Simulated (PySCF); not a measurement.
Run report: CH$_{8}$Ge$_{2}$, geometry relaxation

The run: geometry relaxation of CH$_{8}$Ge$_{2}$, SMILES [GeH3][CH2][GeH3]. Method and program: PBE0-D3(BJ)/def2-SVP geometry optimisation, gas phase (PySCF 2.14.0).

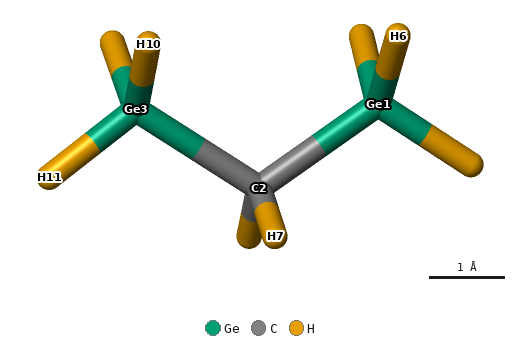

Figure 1. The input geometry (stick view, seen at a tilt; atoms are numbered from 1 in the order of the input). Sticks mark near contacts.

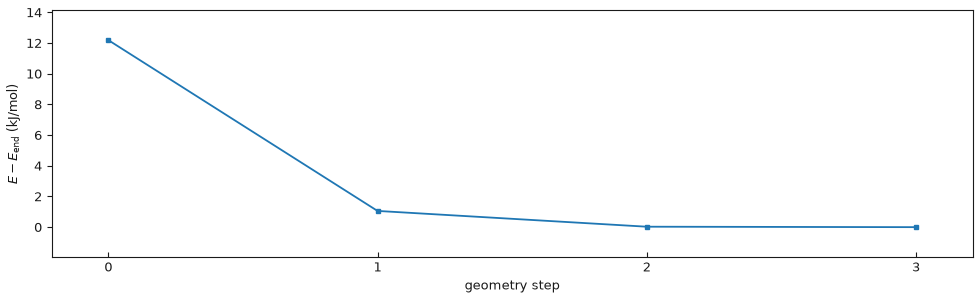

Figure 2. Progress of the relaxation, step by step (steps are counted from 0).

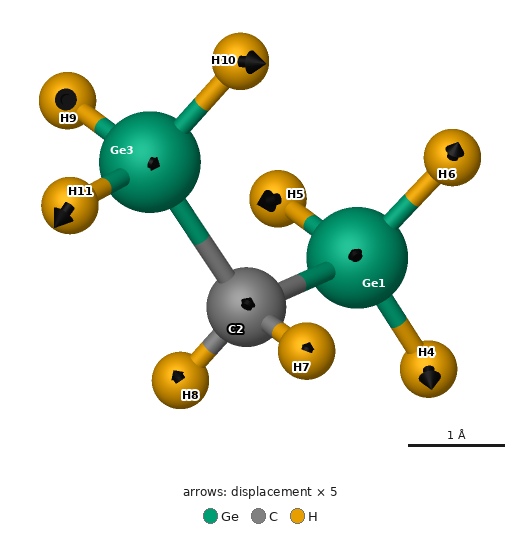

Figure 3. The starting structure with the displacements as black arrows, magnified 5 times (ball-and-stick view, seen at a tilt). The two geometries are laid on each other by the best rigid fit. H10 moves most after the best rigid fit: 0.063 Å. By element the largest moves are H 0.063 Å, Ge 0.026 Å, C 0.025 Å. Among the contacts that change: Ge3–H9 1.476 → 1.541 Å, Ge3–H11 1.491 → 1.541 Å, Ge1–H4 1.503 → 1.542 Å, Ge3–H10 1.509 → 1.541 Å. Among the angles that change: H5–Ge1–H6 106.1° → 108.7°, C2–Ge1–H4 112.9° → 110.5°. Over 3 geometry steps the energy falls by 12.2 kJ/mol. The largest force component goes from 1.1 to 0.011 eV/Å. (Atoms are counted from 1 in the order of the input.)

These pictures come from the run below.

Input file:
```
{"job": {"xc": "PBE0", "basis": "def2-SVP", "d3": "d3bj", "grid": 1, "shake": 0.01, "kind": "geom"}, "charge": 0, "multiplicity": 1}
Ge     1.541020     0.618890     0.010710
C      0.194800    -0.805920    -0.151350
Ge    -1.662060    -0.160920     0.068890
H      2.945940     0.118880    -0.177020
H      1.297960     1.693040    -1.038170
H      1.452770     1.309100     1.342990
H      0.420960    -1.565600     0.601810
H      0.316450    -1.273060    -1.129740
H     -1.998020     0.867630    -0.934580
H     -1.844220     0.464310     1.429700
H     -2.627480    -1.292190    -0.038880
```

The first line tells a small driver script what to run in PySCF; the rest is the geometry in Å.

Command:
```bash
OMP_NUM_THREADS=1 python <driver script> task.json out
```

Log:
```
step   0  E = -4195.77780859  max force = 0.021429
step   1  E = -4195.78204985  max force = 0.004705
step   2  E = -4195.78244164  max force = 0.000730
step   3  E = -4195.78245276  max force = 0.000206
optimisation converged
```

Trajectory as extended XYZ (Å, eV, eV/Å), 4 frames, from step=0 to step=3:
```
11
Properties=species:S:1:pos:R:3:forces:R:3 step=0 energy=-114172.92960
Ge    1.5410    0.6189    0.0107   -0.5897  -0.1524  -0.3286
C     0.1948   -0.8059   -0.1514   -0.0650   0.6080   0.1994
Ge   -1.6621   -0.1609    0.0689    1.1019  -0.5118   0.4514
H     2.9459    0.1189   -0.1770    0.6264  -0.3648  -0.0755
H     1.2980    1.6930   -1.0382   -0.1148   0.2275  -0.3361
H     1.4528    1.3091    1.3430   -0.0833   0.2187   0.6951
H     0.4210   -1.5656    0.6018   -0.0592  -0.1981   0.2062
H     0.3165   -1.2731   -1.1297   -0.0454  -0.1439  -0.3310
H    -1.9980    0.8676   -0.9346   -0.2069   0.8405  -0.9376
H    -1.8442    0.4643    1.4297    0.0241   0.2333   0.5779
H    -2.6275   -1.2922   -0.0389   -0.5881  -0.7571  -0.1212
11
Properties=species:S:1:pos:R:3:forces:R:3 step=1 energy=-114173.04501
Ge    1.4979    0.7667    0.1434    0.1968   0.0790   0.0640
C     0.2267   -0.7130    0.0281   -0.0505  -0.1089  -0.0204
Ge   -1.6368   -0.1683    0.2851   -0.2067   0.1179  -0.1007
H     2.9483    0.2408   -0.0426   -0.1815   0.0844   0.0270
H     1.1986    1.8142   -0.9556    0.0175  -0.0805   0.0778
H     1.3847    1.4538    1.5292    0.0199  -0.0695  -0.1483
H     0.4873   -1.4720    0.7849   -0.0067   0.0538  -0.0212
H     0.3336   -1.1908   -0.9604   -0.0328   0.0310   0.0415
H    -2.0051    0.9107   -0.7826    0.0413  -0.2420   0.2268
H    -1.8051    0.4577    1.6949    0.0077  -0.0762  -0.1586
H    -2.6131   -1.3757    0.1501    0.1949   0.2110   0.0121
11
Properties=species:S:1:pos:R:3:forces:R:3 step=2 energy=-114173.05567
Ge    1.5034    0.7662    0.1451    0.0191  -0.0216   0.0088
C     0.2232   -0.7094    0.0283    0.0069  -0.0044  -0.0040
Ge   -1.6382   -0.1646    0.2833   -0.0134   0.0376  -0.0238
H     2.9422    0.2446   -0.0402    0.0034   0.0021   0.0001
H     1.2065    1.8088   -0.9489   -0.0075   0.0074  -0.0117
H     1.3952    1.4507    1.5212   -0.0023  -0.0002   0.0056
H     0.4823   -1.4662    0.7854   -0.0030   0.0068   0.0061
H     0.3254   -1.1871   -0.9591   -0.0093   0.0053  -0.0005
H    -2.0178    0.8953   -0.7718   -0.0036  -0.0238   0.0155
H    -1.8133    0.4538    1.6835   -0.0015   0.0002   0.0085
H    -2.5919   -1.3680    0.1477    0.0112  -0.0094  -0.0047
11
Properties=species:S:1:pos:R:3:forces:R:3 step=3 energy=-114173.05598
Ge    1.5065    0.7659    0.1454    0.0027  -0.0083  -0.0015
C     0.2226   -0.7065    0.0284    0.0063   0.0096  -0.0006
Ge   -1.6398   -0.1630    0.2827    0.0037   0.0084   0.0022
H     2.9447    0.2427   -0.0402    0.0031   0.0001  -0.0005
H     1.2098    1.8091   -0.9491   -0.0011   0.0011  -0.0008
H     1.3990    1.4498    1.5221   -0.0006   0.0007   0.0033
H     0.4805   -1.4628    0.7863   -0.0054  -0.0001   0.0035
H     0.3231   -1.1844   -0.9588   -0.0045   0.0002  -0.0012
H    -2.0259    0.8919   -0.7722   -0.0044  -0.0003  -0.0044
H    -1.8181    0.4540    1.6835   -0.0005  -0.0007   0.0017
H    -2.5852   -1.3726    0.1465    0.0008  -0.0106  -0.0017
```

Results in brief:

```tsv
quantity	value
outcome	converged
total energy	−4195.782453 hartree
dipole moment	0.74 D
point group	C2
hardware	1 CPU thread, shared host
wall time	21 s
peak memory	0.5 GiB
```

Hardware: one thread of Arm Neoverse V2. The machine was shared with other jobs.
